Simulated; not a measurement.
# Calculations on BH$_{2}$BrF$_{2}$

## 1. Relaxation

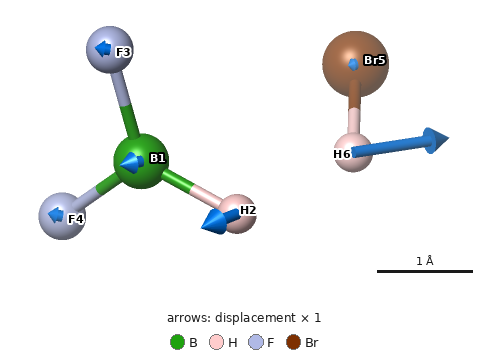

This is a relaxation of BH₂BrF₂. The starting structure is drawn; blue arrows show the displacements, at their true length. The two geometries are superimposed by the best rigid fit.

A ball-and-stick model, seen at a tilt.

The run was meant to prepare an end point of a later path (reaction) calculation, from a guessed geometry; whether the relaxed structure still is that end point isn't judged here.

These are results of RKS PBE/def2-SVPD, not measurements. Settings: no spin polarisation; force threshold 0.03 eV/Å; at most 50 steps.

What happened in the run?

Answer. After 13 accepted moves (18 points after the start) the energy has fallen by 0.144 eV. The largest force component goes from 1.3 to 0.0052 eV/Å. The line search rejected the trial steps at points 2, 3, 11, 14, 17 of the run, counted from 0. H6 moves most after the best rigid fit: 1.17 Å. Largest moves by element: H 1.17 Å, B 0.27 Å, F 0.17 Å, Br 0.09 Å. Some distances before and after: Br5–H6 1.506 → 1.437 Å, B1–H2 1.199 → 1.205 Å, B1–F3 1.326 → 1.332 Å.

## 2. Relaxation

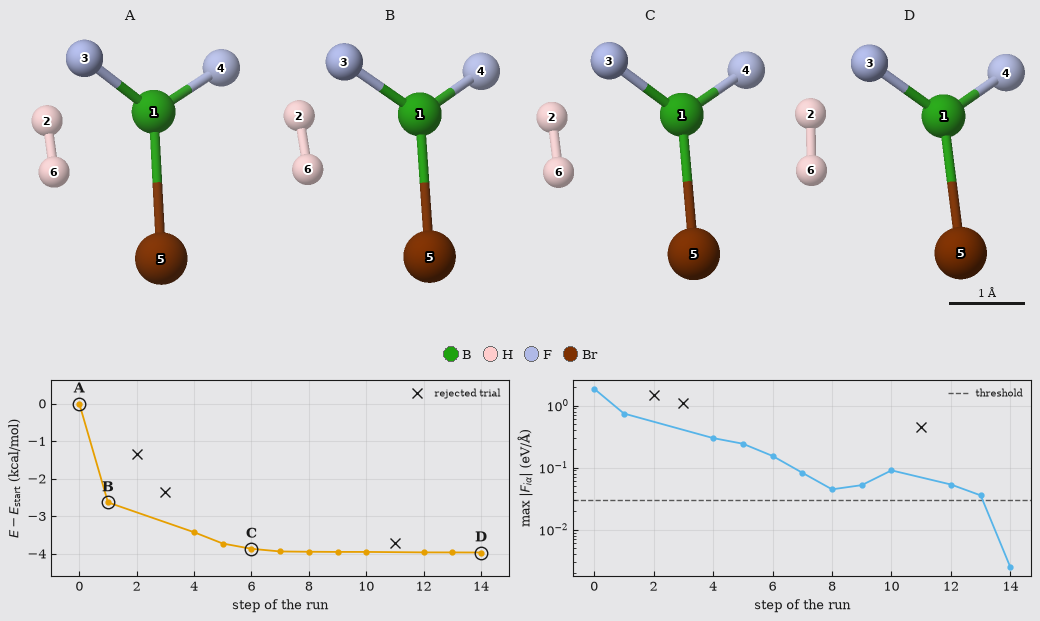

Frames of a relaxation of BH2BrF2, marked on the history of the run. Style: ball-and-stick. Shown from a free direction.

The run was meant to prepare an end point of a later path (reaction) calculation, from a guessed geometry; whether the relaxed structure still is that end point isn't judged here.

These are results of an electronic-structure code, RKS PBE/def2-SVPD, not measurements. Set-up: no spin polarisation; force threshold 0.03 eV/Å; at most 50 steps.

**Describe the path.**

The energy falls by 3.97 kcal/mol in 11 accepted moves (14 points after the start). The largest force component goes from 1.9 to 0.0025 eV/Å. The line search rejected the trial steps at points 2, 3, 11 of the run, counted from 0. H6 moves most after the best rigid fit: 0.51 Å. Largest moves by element: H 0.51 Å, Br 0.44 Å, B 0.23 Å, F 0.13 Å. Among the contacts that change: B1–Br5 1.999 → 1.914 Å, H2–H6 0.722 → 0.767 Å, B1–F3 1.323 → 1.328 Å. The run took 16 s on 4 threads of AMD EPYC 7B13 (Zen 3), on a shared host, peak memory 0.19 GiB. From step 0 to 1: H2 moves most (0.19 Å), energy −2.63 kcal/mol. From step 1 to 6: H6 moves most (0.21 Å), energy −1.24 kcal/mol. From step 6 to 14: Br and H atoms move most (0.16 Å), energy −0.10 kcal/mol.

```json
{"step": "0", "E − E(0), kcal/mol": "0.00", "largest force component, eV/Å": "1.8687", "note": ""}
{"step": "1", "E − E(0), kcal/mol": "-2.63", "largest force component, eV/Å": "0.7441", "note": ""}
{"step": "2", "E − E(0), kcal/mol": "-1.36", "largest force component, eV/Å": "1.4913", "note": "rejected"}
{"step": "3", "E − E(0), kcal/mol": "-2.36", "largest force component, eV/Å": "1.1065", "note": "rejected"}
{"step": "4", "E − E(0), kcal/mol": "-3.43", "largest force component, eV/Å": "0.2991", "note": ""}
{"step": "5", "E − E(0), kcal/mol": "-3.73", "largest force component, eV/Å": "0.2427", "note": ""}
{"step": "6", "E − E(0), kcal/mol": "-3.87", "largest force component, eV/Å": "0.1541", "note": ""}
{"step": "7", "E − E(0), kcal/mol": "-3.94", "largest force component, eV/Å": "0.0827", "note": ""}
{"step": "8", "E − E(0), kcal/mol": "-3.95", "largest force component, eV/Å": "0.0447", "note": ""}
{"step": "9", "E − E(0), kcal/mol": "-3.95", "largest force component, eV/Å": "0.0522", "note": ""}
{"step": "10", "E − E(0), kcal/mol": "-3.95", "largest force component, eV/Å": "0.0903", "note": ""}
{"step": "11", "E − E(0), kcal/mol": "-3.71", "largest force component, eV/Å": "0.4545", "note": "rejected"}
{"step": "12", "E − E(0), kcal/mol": "-3.96", "largest force component, eV/Å": "0.0534", "note": ""}
{"step": "13", "E − E(0), kcal/mol": "-3.97", "largest force component, eV/Å": "0.0357", "note": ""}
{"step": "14", "E − E(0), kcal/mol": "-3.97", "largest force component, eV/Å": "0.0025", "note": ""}
```

Limits of the set-up: the start holds two separate molecules, 2.3 Å apart at their closest, whose relative position is a soft coordinate and is computed without a dispersion correction.

## 3. Path

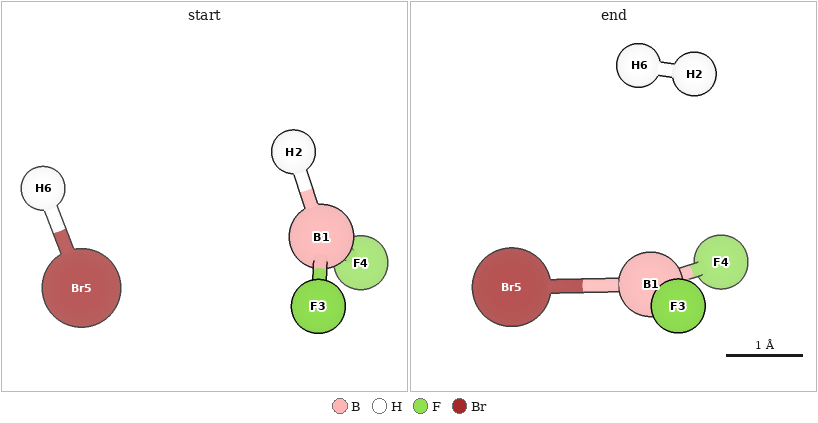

The two relaxed end points of a path for BH2BrF2, made up at the start of BHF₂ and HBr. The picture is a ball-and-stick view, seen at a tilt.

The calculation used RKS PBE/def2-SVPD.

Set-up: 9 movable images; climbing image; force threshold 0.05 eV/Å; iteration limit 60.

Start:
```xyz
6

B    -0.0125    0.4800   -0.1737
H    -0.0189    0.8652    0.9677
F     1.1291    0.3249   -0.8419
F    -1.1487    0.2533   -0.8305
Br    0.0917   -2.7001    1.0774
H     0.0953   -2.3086    2.4601
```

End:
```xyz
6

B     0.0200   -0.6376   -0.5279
H     0.0067    0.3891    2.2882
F     1.1434    0.0679   -0.5856
F    -1.1445   -0.0012   -0.5702
Br    0.0785   -2.5468   -0.4117
H     0.0320   -0.3567    2.4664
```

### What barrier does the band find between them, and by what path?

The energy climbs by 0.82 eV to image 5 and then falls by 1.18 eV, so the end point sits at −0.36 eV. Breaking: B1–H2 (1.20 → 1.33 at the top → 3.00 Å), Br5–H6 (1.44 → 1.72 at the top → 3.62 Å). Forming: B1–Br5 (3.42 → 2.29 at the top → 1.91 Å), H2–H6 (3.51 → 1.07 at the top → 0.77 Å). The band converged in 40 iterations. The largest component of the band force went from 5.5 to 0.04 eV/Å. The climbing image converged on the top of the path. Its vibrational analysis gives one imaginary mode (730i cm⁻¹), as a transition state must have.

Energies of the converged images:

```tsv
image	path (Å)	E (eV)
0	0.00	0.000
1	0.48	0.009
2	0.96	0.046
3	1.44	0.124
4	1.92	0.389
5	2.39	0.823
6	2.81	0.380
7	3.23	-0.073
8	3.65	-0.279
9	4.07	-0.346
10	4.48	-0.360
```

The geometry at the top of the path:

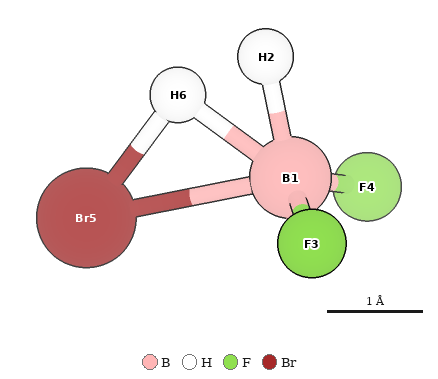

Limits of the set-up: the start holds two separate molecules, 3.4 Å apart at their closest, whose relative position is a soft coordinate and is computed without a dispersion correction.
